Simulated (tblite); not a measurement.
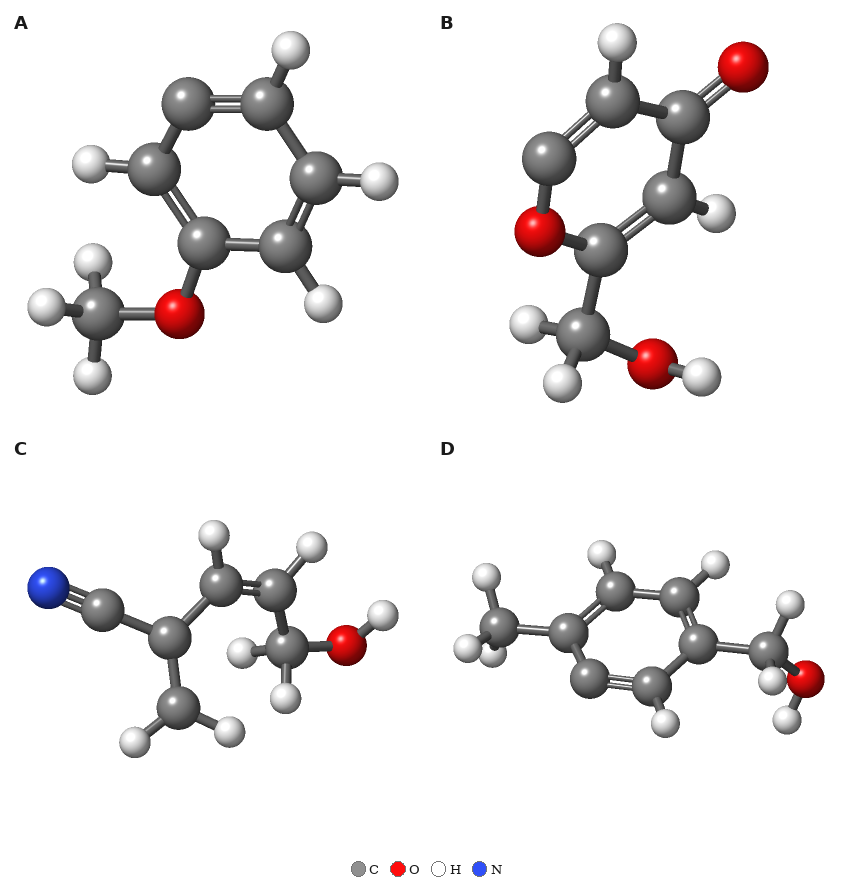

Source: calculation with tblite.

```xyz
15
charge 0, multiplicity 2
C    -2.5666   -0.1339    0.3432
O    -1.5318    0.7419   -0.0303
C    -0.2551    0.2698   -0.0480
C     0.1126   -1.0406    0.2799
C     1.4367   -1.3554    0.2125
C     2.4405   -0.5092   -0.1473
C     2.0634    0.7946   -0.4735
C     0.7393    1.1743   -0.4228
H    -2.6393   -0.9859   -0.3413
H    -3.4835    0.4506    0.2870
H    -2.4339   -0.4996    1.3670
H    -0.6224   -1.7733    0.5743
H     3.4739   -0.8143   -0.1829
H     2.8196    1.5079   -0.7676
H     0.4421    2.1810   -0.6722
```

Which panel shows the molecule in this file?

Answer. A. The file holds C7H7O, `COc1c[c]ccc1`.

Timing: 4 timed runs behind this (inputs of 14 to 18 atoms) took 0.36 to 0.67 s of wall time each, on one thread of various AMD EPYC and Intel Xeon processors. The hosts were shared with other jobs, which can slow a run.
